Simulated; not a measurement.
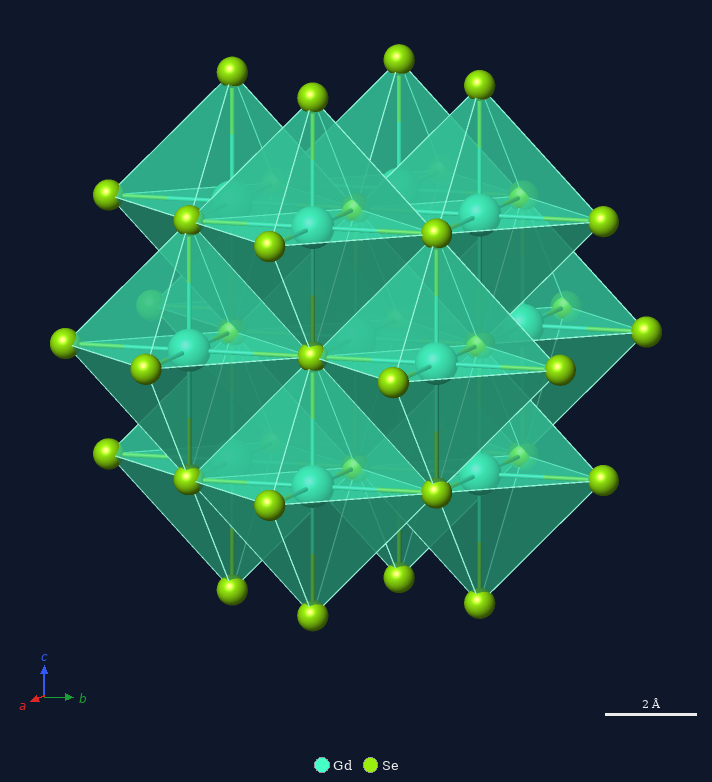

The input geometry (polyhedral view of the cell 4 times as large as that of the calculation, set on its symmetry axes, seen slightly off an axis; polyhedra are completed across the faces of the cell).

## Single-point calculation of GdSe

The run: single-point calculation of GdSe (Fm-3m, 2 atoms in the cell). Method and program: DFT PBE+U, scalar-relativistic, plane waves, PAW, Ueff = 6 eV on Gd f, spin-polarised.

It belongs to a series of runs on one base structure; here: coarse mesh, to find the state of the open shells. Figures and captions count atoms from 1; the log counts them from 0 in places.

### Input file
```yaml
crystal:
  lattice:
    - [0.0, 2.8855003553, 2.8855003553]
    - [2.8855003553, 0.0, 2.8855003553]
    - [2.8855003553, 2.8855003553, 0.0]
  atoms:
    - { symbol: Gd, position: [0.5, 0.5, 0.5], spin: 7.0 }
    - { symbol: Se, position: [0.0, 0.0, 0.0] }
basis:
  ecutwfc: 420
  ecutrho_ratio: 4
kpoints:
  mp_grid: { grid: [4, 4, 4] }
hamiltonian:
  xc: pbe
  hubbard: { sites: [{ species: Gd, l: f, u_eff: 6.0 }] }
scf:
  occupations: { method: gaussian, width: 0.05 }
output:
  forces: true
  stress: true
  eigenvalues: true
  populations: true
  hubbard: { sites: [{ species: Gd, l: f }] }
magnetization:
  spin_polarized: true
```

Launch command:
```bash
dft run input.yaml --threads 4 --pin off --max-ram 6144MiB --backend cpu --events-out ev --progress --plain --runs-dir out
```

### The program's output
```
Gd: projections on atomic orbitals take those of the free atom [Kr 4d10] 4f7 5s2 5p6 5d1 6s2, of charge +0.00 (hamiltonian.pseudopotentials.projection_atoms); the dataset's partial waves leave at most 2.5e-4 of an orbital's norm unspanned inside its sphere
Se: projections on atomic orbitals take those of the free atom [Ar] 3d10 4s2 4p4, of charge +0.00 (hamiltonian.pseudopotentials.projection_atoms); the dataset's partial waves leave at most 2.3e-6 of an orbital's norm unspanned inside its sphere
Engine: dft, aarch64-unknown-linux-gnu
Pseudopotentials: kind: paw
Pseudopotential: Gd, paw, valence charge 18, recommended cutoff 420 eV (normal), Gd.paw
Pseudopotential: Se, paw, valence charge 16, recommended cutoff 420 eV (normal), Se.paw
Functional definition: PBE
  parameter kappa = 0.804
  parameter beta = 0.06672455060314922
  exchange = pbe_x(kappa = kappa, mu = beta*pi^2/3)
  correlation = pbe_c(beta = beta)
Crystal: 2 atoms, lattice volume = 48.050 Å³
Basis set: ecut = 420 eV, 941 PW (Γ), exchange–correlation on 60×60×60 points (8 copies of the dense FFT grid, shifted against one another)
Bands: 25, of which v1, the nominal top of the filled ones, is band 17 counted from 1 (16 counted from 0)
Symmetry: 48 space group operations
Space group: Fm-3m (ITA 225), of the structure as read, at distance tolerance 3.6e-5 Å
Magnetic group: BNS 225.116 (UNI 1618), of the structure as read, at distance tolerance 3.6e-5 Å
k-points: 8 of 64
Non-local potential: Gd, projectors of the file, l = 0: 3, l = 1: 2, l = 2: 2, l = 3: 3
Non-local potential: Se, projectors of the file, l = 0: 2, l = 1: 2, l = 2: 3, l = 3: 1
PAW form: soft (Blöchl's): semilocal exchange-correlation on the pseudo side does not see the compensation charge
PAW one-centre angular grid: Gd, 590 points (default); XC on 64 Gauss nodes
PAW one-centre angular grid: Se, 590 points (default); XC on 64 Gauss nodes
Initial density: superposition of atomic densities (chi_scale 0.1, normalization cell, long waves kept (reshape's long-wave potential 0.00 eV rms))
Starting moments: Σ|m| = 7 μB on 1 of 2 sites
Initial wavefunctions: pseudopotential atomic-orbital guess
Functional: x = pbe(κ = 0.804, μ = 0.2195149727645171), c = pbe(β = 0.06672455060314922)
SCF iter   1: F=—  HF=-14805.615618 eV  |F-HF|=—  |Δ(HF+E_count)|=         —  Δρ=4.66e-2 (↑4.66e-2 ↓3.17e-2)  dr2=4.14e0  dr2_m=1.76e-1  M=7.047 μB ∫|m|=7.109 μB  β_m=0.30  ethr=3.10e-3  ⟨swp⟩=5.6  Hψ=1537  notcnv=0
Mixer restart at iter 1: flushing history
preconditioner: auto → none  [insulator: Δε(μ)=0.139 eV  Ē_g=13.523 eV  σ=0.050 eV  W_gap=0.89  n_scr=14 (ndim 8)  ℏωp=25.1 eV  f_vac=0.000  D(μ)=3.89/eV (n_scr^D=58)  ε∞_Penn≈4.5]
SCF iter   2: F=—  HF=-14804.166017 eV  |F-HF|=—  |Δ(HF+E_count)|=    1.45e0  Δρ=2.84e-2 (↑1.80e-2 ↓2.84e-2)  dr2=2.59e-1  dr2_m=1.47e-1  M=7.124 μB ∫|m|=7.181 μB  β_m=0.34  ethr=3.10e-3  ⟨swp⟩=3.0  Hψ=918  notcnv=0  defer=20
SCF iter   3: F=—  HF=-14804.280905 eV  |F-HF|=—  |Δ(HF+E_count)|=   1.15e-1  Δρ=2.15e-2 (↑1.32e-2 ↓2.15e-2)  dr2=8.75e-2  dr2_m=9.76e-2  M=7.125 μB ∫|m|=7.192 μB  β_m=0.65  ethr=7.61e-4  ⟨swp⟩=2.8  Hψ=740  notcnv=0  defer=20
SCF iter   4: F=—  HF=-14804.660359 eV  |F-HF|=—  |Δ(HF+E_count)|=   3.79e-1  Δρ=6.36e-3 (↑2.50e-3 ↓6.36e-3)  dr2=2.38e-2  dr2_m=2.37e-3  M=7.125 μB ∫|m|=7.219 μB  β_m=0.64  ethr=2.57e-4  ⟨swp⟩=3.4  Hψ=857  notcnv=0  defer=20
SCF iter   5: F=—  HF=-14804.685673 eV  |F-HF|=—  |Δ(HF+E_count)|=   2.53e-2  Δρ=1.08e-3 (↑1.08e-3 ↓1.04e-3)  dr2=1.23e-3  dr2_m=2.52e-5  M=7.125 μB ∫|m|=7.222 μB  β_m=0.67  ethr=7.00e-5  ⟨swp⟩=2.6  Hψ=774  notcnv=0  defer=20
SCF iter   6: F=—  HF=-14804.685040 eV  |F-HF|=—  |Δ(HF+E_count)|=   6.34e-4  Δρ=3.66e-4 (↑1.53e-4 ↓3.66e-4)  dr2=7.50e-5  dr2_m=1.02e-5  M=7.125 μB ∫|m|=7.221 μB  β_m=0.63  ethr=3.63e-6  ⟨swp⟩=2.1  Hψ=810  notcnv=0  defer=20
SCF iter   7: F=—  HF=-14804.685147 eV  |F-HF|=—  |Δ(HF+E_count)|=   1.07e-4  Δρ=1.17e-4 (↑4.80e-5 ↓1.17e-4)  dr2=2.59e-6  dr2_m=2.33e-6  M=7.125 μB ∫|m|=7.221 μB  β_m=0.80  ethr=2.21e-7  ⟨swp⟩=2.0  Hψ=673  notcnv=0  defer=20
SCF iter   8: F=—  HF=-14804.685175 eV  |F-HF|=—  |Δ(HF+E_count)|=   2.80e-5  Δρ=2.49e-5 (↑7.92e-6 ↓2.49e-5)  dr2=2.44e-7  dr2_m=7.78e-8  M=7.125 μB ∫|m|=7.221 μB  β_m=0.88  ethr=7.62e-9  ⟨swp⟩=2.1  Hψ=677  notcnv=0  defer=20
SCF iter   9: F=—  HF=-14804.685175 eV  |F-HF|=—  |Δ(HF+E_count)|=   2.49e-7  Δρ=1.91e-6 (↑1.67e-6 ↓1.91e-6)  dr2=8.78e-10  dr2_m=1.18e-9  M=7.125 μB ∫|m|=7.221 μB  β_m=0.94  ethr=7.18e-10  ⟨swp⟩=2.0  Hψ=673  notcnv=0  defer=20
SCF iter  10: F=-14804.685175 eV  HF=-14804.685175 eV  |F-HF|=1.78e-10  |Δ(HF+E_count)|=   7.85e-9  Δρ=3.97e-7 (↑3.97e-7 ↓3.63e-7)  dr2=1.48e-11  dr2_m=5.76e-11  M=7.125 μB ∫|m|=7.221 μB  ethr=2.58e-12  ⟨swp⟩=5.8  Hψ=1709  notcnv=0
SCF 1 converged in 10 iterations: F = -14804.685175 eV  dr2 = 1.48e-11
  greatest PAW one-centre occupation: 1.000 electrons in one spin orbital (limit 2), on the Se atom at site 1 (counted from 0), in its partial waves of l = 2
```

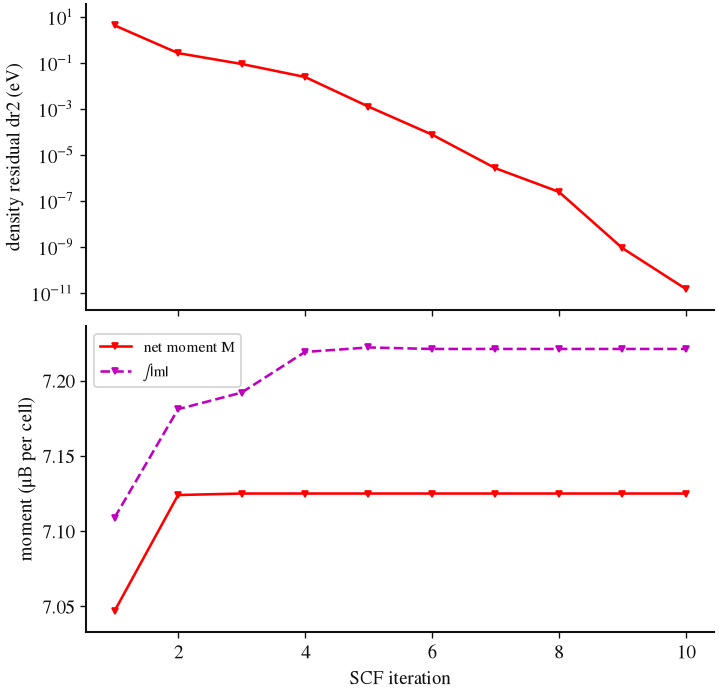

Convergence of the self-consistent field: density residual dr2 and magnetic moment against the SCF iteration. The residual falls at every step. The net moment stays at 7.1 μB per cell.

```
SCF converged after 10 iterations
Magnetization: 7.1250 μB (20.5625 up, 13.4375 down)
Absolute magnetization: 7.2175 μB (∫|ρ↑−ρ↓|, with the PAW one-centre terms)
Spin contamination: 0.0095 ħ² per cell (⟨S²⟩ above its minimum at these occupations)
Per-site moments (μB) at R_I (Å): [(7.039121011870907, 1.19026889656125), (-0.04462563013382056, 1.19026889656125)]
Free energy (F): -14804.685175 eV
Harris-Foulkes:  -14804.685175 eV  (|F-HF|=1.78e-10)
Internal energy: -14804.681372 eV  (E = F + TS)
E sigma→0 (E₀):  -14804.683274 eV
Entropy (-TS):   -0.003803 eV (-1.902 meV/atom)
Fermi energy:    14.362592 eV
--- Per-component energies (eV) ---
  E_band       = -342.241229
  E_kinetic    = 527.294549
  E_local      = -4141.379389  (includes V_loc(G=0)·N_el)
  E_nonlocal   = -311.252050
  E_hartree    = 1920.447707
  E_xc         = -340.925786
  E_vxc        = -355.761335  (∫ρ·V_xc dr)
  E_hubbard    = 0.117299  (on-site DFT+U / exact-exchange correction)
  E_vhub       = -20.863718  (the Hubbard potential's part of the band-sum identity)
  E_paw        = -8358.283270  (= ΣΔE_a)
  E_vpaw       = 118.826070  (= ΣTr[D̂ρ^β])
  E_aug_tail   = -0.000609  (compensation charges beyond the density's cutoff)
  E_ewald      = -4100.699825
  E_smearing   = -0.003803  (= −TS)
  E_closure    = 0.000000  (closes the sum)
  Σ components = -14804.685175   (vs F -14804.685175, Δ=0.00e0)
--- Forces (eV/Å), atoms counted from 1 ---
  atom   1  Gd     0.00000000    -0.00000000    -0.00000000
  atom   2  Se    -0.00000000    -0.00000000    -0.00000000
  max |Σ_I F_I| component: 7.78e-29 eV/Å
--- Stress (GPa, compression-positive) ---
        2.972278       0.000000      -0.000000
        0.000000       2.972278       0.000000
        0.000000      -0.000000       2.972278
  P = ⅓ Tr σ = 2.9723 GPa (29.723 kbar)
--- Band table (eV; the first three rows and the last of 16) ---
  k-point 0 ↑: bands = ["-34.3969", "-34.3969", "-34.3855", "-34.3855", "-34.3855", "-31.8291", "-9.1431", "-9.1431", "-9.1431", "-0.5374", "5.4123", "5.4123", "5.4123", "5.4683", "5.5297", "5.5297", "5.5297", "11.7770", "11.7770", "11.7770", "14.0558", "14.0558", "14.0558", "14.8731", "14.8731"]
  k-point 1 ↑: bands = ["-34.3970", "-34.3970", "-34.3855", "-34.3854", "-34.3854", "-31.8225", "-9.3095", "-9.1533", "-9.1533", "-0.0220", "5.4391", "5.4519", "5.4519", "5.4891", "5.5050", "5.5050", "5.5309", "9.2803", "10.3721", "10.3721", "14.6309", "15.0761", "15.0761", "17.3737", "17.3737"]
  k-point 2 ↑: bands = ["-34.3970", "-34.3970", "-34.3854", "-34.3854", "-34.3854", "-31.8158", "-9.4658", "-9.1634", "-9.1634", "0.5461", "5.4737", "5.4737", "5.4953", "5.5049", "5.5049", "5.5321", "5.5534", "7.6840", "9.5611", "9.5611", "16.5322", "16.6437", "16.6437", "16.7453", "20.5190"]
  k-point 7 ↓: bands = ["-34.4058", "-34.4052", "-34.3937", "-34.3937", "-34.3935", "-28.7016", "-7.0893", "-7.0893", "-7.0366", "0.2826", "9.4676", "9.8934", "9.8934", "15.4532", "15.4532", "16.7007", "16.7033", "16.7033", "16.7693", "16.8147", "17.0887", "17.0887", "17.5659", "18.3080", "18.7584"]
Occupation matrices written to [file]
--- Löwdin populations: 2 sites ---
  site symbol       q [e]    m [muB]
     0     Gd     17.7722     7.1840
     1     Se     16.1665    -0.0560
  spilling = 0.001803 (of n_electrons = 34.000000)
--- Occupation matrices: 1 shell (run DFT+U table (all-electron-ortho-atomic); ε = 1.71e-4) ---
  Gd0 f_4F: site group Oh (m-3m)
  Gd0 f_4F up     Tr n = 6.9967  λ = 0.999 0.999 0.999 1.000 1.000 1.000 1.000  [3× z3 0.33 (T1u 1.00) T1u(1.00) | 4× z(x2-y2) 0.25 (T2u 0.75) T2u(0.75)]
  Gd0 f_4F dn     Tr n = 0.0360  λ = 0.002 0.004 0.004 0.004 0.007 0.007 0.007  [xyz 1.00 (A2u 1.00) A2u(1.00) | 3× z(x2-y2) 0.33 (T2u 1.00) T2u(1.00) | 3× z3 0.33 (T1u 1.00) T1u(1.00)]
  Tr n, λ and their labels are of the run-group-symmetrised matrices; stabiliser: 48 of 96 elements of G0×{1,Θ} (closed), max defect 3.9e-15 at τ = 3.6e-5
```

### File populations.tsv
```
# site	symbol	l	j	q_up	q_dn
# orbitals = lowdin
# n_electrons = 34.000000
# spilling = 0.001803
# projection_atom_Gd: [Kr 4d10] 4f7 5s2 5p6 5d1 6s2
# projection_atom_Se: [Ar] 3d10 4s2 4p4
0	Gd	0_5S	-	0.987922	0.990049
0	Gd	0_6S	-	0.206407	0.192818
0	Gd	1_5P	-	2.994374	2.990871
0	Gd	2_5D	-	1.291833	1.078032
0	Gd	3_4F	-	6.997560	0.042313
1	Se	0_4S	-	0.818927	0.821322
1	Se	1_4P	-	2.236401	2.290007
1	Se	2_3D	-	4.999939	4.999922
```

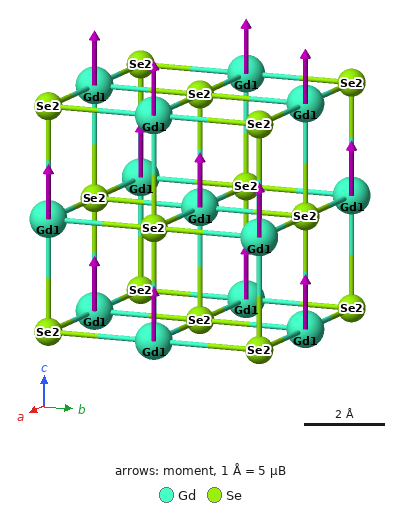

Magnetic moments of the sites as pink arrows (ball-and-stick view of the cell 4 times as large as that of the calculation, set on its symmetry axes, seen slightly off an axis; atoms are numbered from 1 in the order of the input); small moments hardly show. The run is collinear, so the axis drawn is arbitrary. Site moments: Gd1 (7.04 μB). They are counted near the atoms and needn't add up to the moment of the cell.

### Summary

| quantity | value |
| --- | --- |
| outcome | converged |
| space group (tolerance 0.01 Å) | Fm-3m (225) |
| electrons treated | 34 |
| free energy | −14804.6852 eV |
| Fermi energy | 14.363 eV |
| gap on the k-point mesh | none (metallic) |
| net moment of the cell | 7.12 μB |
| integrated absolute moment | 7.22 μB |
| pressure | 2.97 GPa |
| largest force (length of the vector) | under 0.001 eV/Å |
| hardware | 4 threads of Arm Neoverse V1, 24 GiB of memory available, shared host |
| wall time | 1.5 s (CPU time 4.4 s) |
| peak memory | 0.4 GiB |

### Notes

DFT+U on an f shell has many self-consistent states, and spin–orbit coupling is left out here.
